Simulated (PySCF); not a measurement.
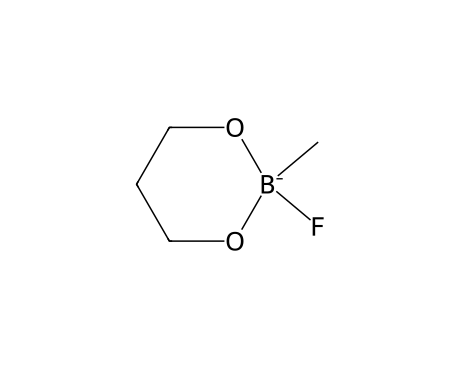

The species has charge −1 and is a spin singlet. Computed geometry: GFN2-xTB optimisation. No frequency run is at hand to confirm it as a minimum. Method: PBE0/def2-SVPD, gas phase (PySCF 2.14.0).

Give the HOMO energy (Kohn–Sham orbital) at this level.

−2.20 eV.

Estimate the mean static polarisability.

78.9 bohr³.

The geometry is semi-empirical. Around B such bond lengths and angles can be off by a tenth of an ångström or more and by several degrees, and values that hang on the shape move with them.

Timing: the TDDFT PBE0/def2-SVPD run behind this (17 atoms in its input) took 78 s of wall time on one thread of Intel Xeon at 2.7 GHz, with a peak memory of 0.96 GiB. The host was shared with other jobs.
